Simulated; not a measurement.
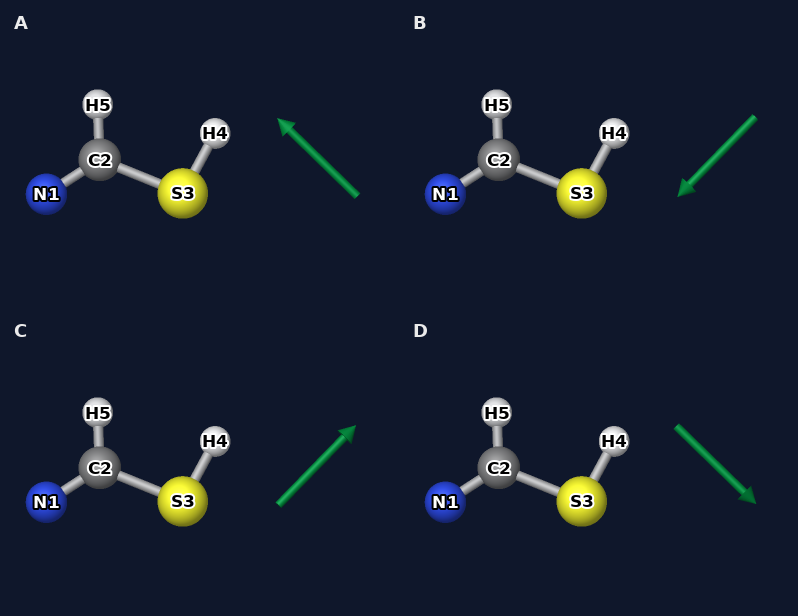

The same molecule four times, each with an arrow. The species is neutral and a spin doublet. Computed geometry: PBE0-D4/def2-TZVP optimisation. No frequency run is at hand to confirm it as a minimum. Level of theory: UKS PBE0-D4/def2-TZVP.

**Which arrow points along the dipole moment, from the negative to the positive end?**

C. The dipole moment is 3.17 D; it points from the side of N1 to the side of H4 (the outermost atoms at the two ends).

Run time: the PBE0-D4/def2-TZVP run behind this (5 atoms in its input) needed 44 s of wall time on 2 threads of Intel Xeon at 2.5 GHz. The host was shared, and the program was a development build.
